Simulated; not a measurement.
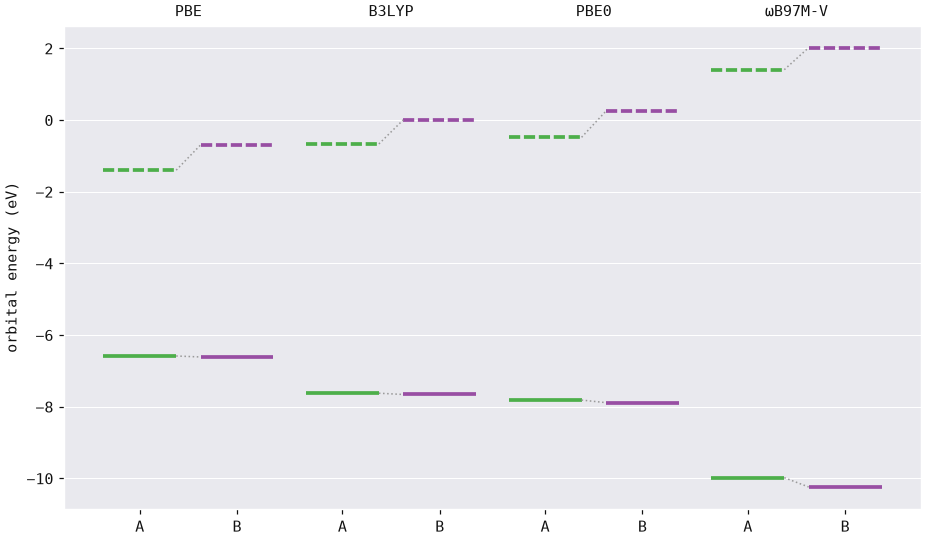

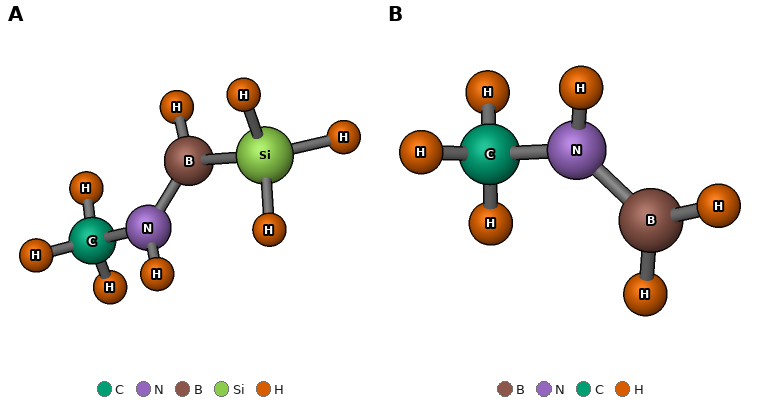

One change: A, CH₈BNSi (SMILES CNB[SiH3]), becomes B, CH₆BN (SMILES BNC). SiH₃ on B is replaced by H. HOMO (solid) and LUMO (dashed) computed in def2-TZVPP at PBE0-D4/def2-TZVP geometries, both minima by their frequencies, gas phase. Empty levels above zero depend strongly on the basis.

What does the change do to HOMO and LUMO?

PBE: the HOMO falls by 0.03 eV, the LUMO rises by 0.70 eV, and the separation goes from 5.19 to 5.92 eV. B3LYP: the HOMO falls by 0.04 eV, the LUMO rises by 0.67 eV, and the separation goes from 6.96 to 7.66 eV. PBE0: the HOMO falls by 0.07 eV, the LUMO rises by 0.73 eV, and the separation goes from 7.33 to 8.14 eV. ωB97M-V: the HOMO falls by 0.26 eV, the LUMO rises by 0.61 eV, and the separation goes from 11.39 to 12.26 eV.

Do the functionals agree on the effect?

They agree on the direction for both levels; the HOMO shift lies between −0.26 and −0.03 eV and the LUMO shift between 0.61 and 0.73 eV, while the separations themselves differ by up to 6.3 eV between functionals.

Known limits of this run: one conformer of each flexible molecule.
